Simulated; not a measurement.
ZnH$_{4}$O$_{2}$: several calculations on one system

### Relaxation

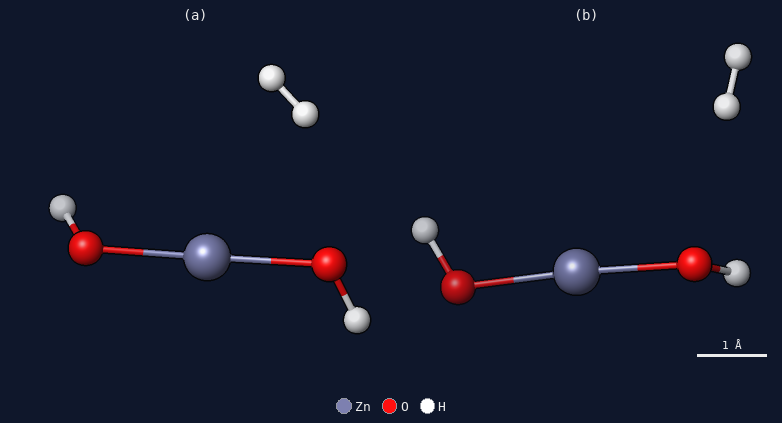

The structure of ZnH4O2 before (left) and after (right) a relaxation, at one scale.

The picture is a ball-and-stick view, seen face on.

The run was meant to prepare an end point of a later path (reaction) calculation, from a guessed geometry; whether the relaxed structure still is that end point isn't judged here.

The calculation used RKS B3LYP/def2-SVP.

The input:
```yaml
crystal:
  periodic: [false, false, false]
  atoms:
    - { symbol: Zn, position_ang: [-0.286793, -0.058378, 0.092792] }
    - { symbol: O, position_ang: [-0.27877, 0.02311, 1.878052] }
    - { symbol: H, position_ang: [-1.125621, -0.144655, 2.309476] }
    - { symbol: O, position_ang: [-0.236671, -0.004727, -1.680938] }
    - { symbol: H, position_ang: [0.169054, -0.785845, -2.078491] }
    - { symbol: H, position_ang: [2.314051, -0.581466, 0.8955] }
    - { symbol: H, position_ang: [1.82285, -0.488641, 1.411409] }
basis:
  gaussian: { orbitals: def2-SVP }
hamiltonian:
  xc: b3lyp
relax:
  f_tol: 0.03
  max_steps: 50
output:
  orbitals: {}
```

Command:
```bash
dft run input.yaml --threads 1 --pin off --max-ram 2048MiB --backend cpu --events-out ev --progress --plain --runs-dir out
```

### What changed between the two?

After 14 accepted moves (18 points after the start) the energy has fallen by 10.3 kJ/mol. Largest force component: 1.3 eV/Å at the start, 0.018 eV/Å at the end. The line search rejected the trial steps at points 2, 6, 11, 14 of the run, counted from 0. The forces were under the threshold at step 13 (counted from 0), but the run went on from there. The largest move after the best rigid fit is that of H6, 1.14 Å. By element the largest moves are H 1.14 Å, O 0.72 Å, Zn 0.38 Å. Among the contacts that change: H6–H7 0.718 → 0.764 Å, Zn1–O2 1.787 → 1.782 Å. Cost: 56 s on 1 thread of Arm Neoverse V2, with other jobs on the host, peak memory 0.15 GiB.

Limits of the set-up: the start holds two separate molecules, 2.2 Å apart at their closest, whose relative position is a soft coordinate and is computed without a dispersion correction.

### Relaxation

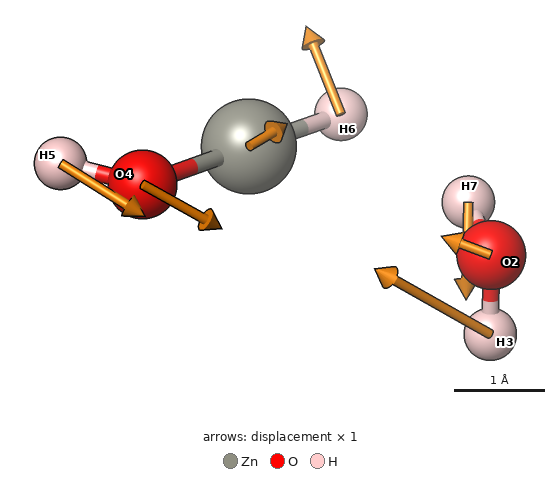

This is a relaxation of ZnH4O2. The starting structure is drawn; orange arrows show the displacements, at their true length. The two geometries are superimposed by the best rigid fit.

The picture is a ball-and-stick view, seen from a free direction.

The run was meant to prepare an end point of a later path (reaction) calculation, from a guessed geometry; whether the relaxed structure still is that end point isn't judged here.

Theory: RKS B3LYP/def2-SVP.

Input file:
```yaml
crystal:
  periodic: [false, false, false]
  atoms:
    - { symbol: Zn, position_ang: [0.857046, -0.365633, -0.45768] }
    - { symbol: O, position_ang: [-0.163679, 0.232402, 2.277917] }
    - { symbol: H, position_ang: [-0.58074, -0.56734, 2.627245] }
    - { symbol: O, position_ang: [-0.331303, -0.178397, -1.768544] }
    - { symbol: H, position_ang: [-0.059818, -0.54852, -2.618798] }
    - { symbol: H, position_ang: [1.898275, -0.553242, 0.687934] }
    - { symbol: H, position_ang: [0.758319, -0.05987, 2.079727] }
basis:
  gaussian: { orbitals: def2-SVP }
hamiltonian:
  xc: b3lyp
relax:
  f_tol: 0.03
  max_steps: 50
```

Run as
```bash
dft run input.yaml --threads 1 --pin off --max-ram 2048MiB --backend cpu --events-out ev --progress --plain --runs-dir out
```

Which element moves most?

Answer. Hydrogen: up to 1.75 Å, against 1.12 Å for oxygen.

Describe the change and its energy.

Answer. After 15 accepted moves (17 points after the start) the energy has fallen by 15.2 kcal/mol. The largest force component goes from 0.72 to 0.016 eV/Å. The line search rejected the trial steps at points 13, 15 of the run, counted from 0. The atom that moves furthest after the best rigid fit is H3 (1.75 Å). By element the largest moves are H 1.75 Å, O 1.12 Å, Zn 0.65 Å. Some distances before and after: Zn1–H3 3.409 → 2.252 Å, Zn1–O2 2.980 → 2.218 Å, Zn1–O4 1.779 → 1.838 Å, Zn1–H6 1.559 → 1.532 Å. New bonds form, among them: Zn1–O2 (2.98 → 2.22 Å). Among the angles between lasting bonds that change: O4–Zn1–H6 179.1° → 163.9°, Zn1–O4–H5 114.9° → 123.3°, H3–O2–H7 103.3° → 106.0°.

### Path

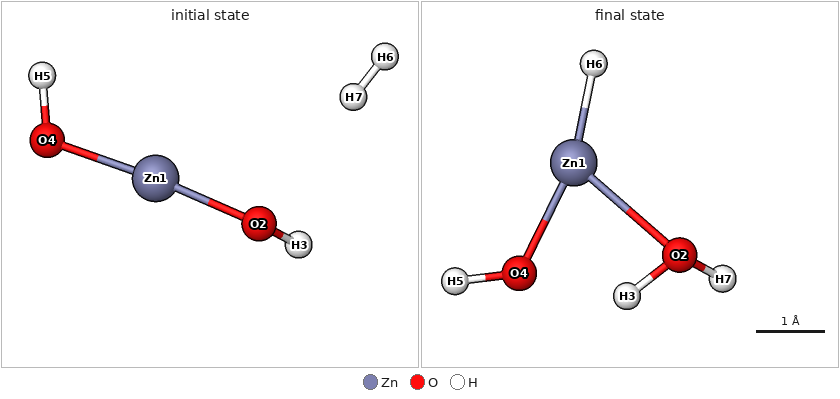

The two relaxed end points of a path for ZnH4O2, made up at the start of ZnH$_{2}$O$_{2}$ and H$_{2}$. The picture is a ball-and-stick view, seen at a tilt.

All numbers below come from RKS B3LYP/def2-SVP.

Run with 7 movable images; climbing image; force threshold 0.05 eV/Å; iteration limit 60.

Start:
```xyz
7

Zn   -0.5213   -0.0160   -0.1984
O    -0.2182    0.3064    1.5282
H    -0.4738   -0.4194    2.1129
O    -0.9025   -0.1860   -1.9224
H    -0.1490   -0.4569   -2.4632
H     2.6612   -0.8011    1.9384
H     1.9817   -0.4676    1.8323
```

End:
```xyz
7

Zn    1.3459   -0.2902    0.0163
O    -0.0524    0.0449    1.7054
H    -0.6892   -0.0434    0.9478
O    -0.3375   -0.4092   -0.7119
H    -0.5122   -0.3328   -1.6552
H     2.8632   -0.3136    0.2269
H    -0.2397   -0.6962    2.2984
```

What barrier does the band find between them, and by what path?

The highest point, image 3, lies 0.88 eV above the start and 1.51 eV above the end; the end is at −0.64 eV relative to the start. Breaking: H6–H7 (0.76 → 1.00 at the top → 3.75 Å). Forming: O2–H7 (2.35 → 1.31 at the top → 0.97 Å), Zn1–H6 (3.91 → 1.90 at the top → 1.53 Å). The band converged in 15 iterations, with a climbing image at the top. At the top, the vibrational analysis gives one imaginary mode (1201i cm⁻¹), as a transition state must have.

Energies of the converged images:

```csv
image,path (Å),E (eV)
0,0.00,0.000
1,0.80,0.010
2,1.60,0.151
3,2.40,0.878
4,3.14,-0.079
5,3.88,-0.302
6,4.61,-0.410
7,5.35,-0.533
8,6.09,-0.635
```

The geometry at the top of the path:

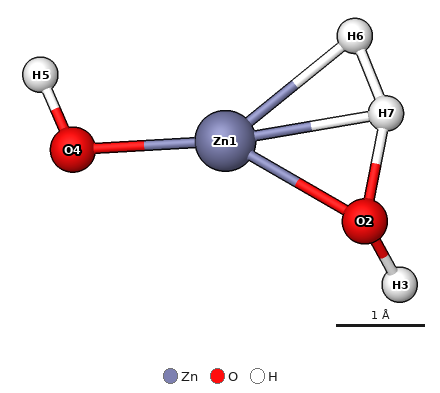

Limits of the set-up: the start holds two separate molecules, 2.4 Å apart at their closest, whose relative position is a soft coordinate and is computed without a dispersion correction.

Cost: 5.3 min on 1 thread of Arm Neoverse V2, with other jobs on the host, peak memory 0.15 GiB.
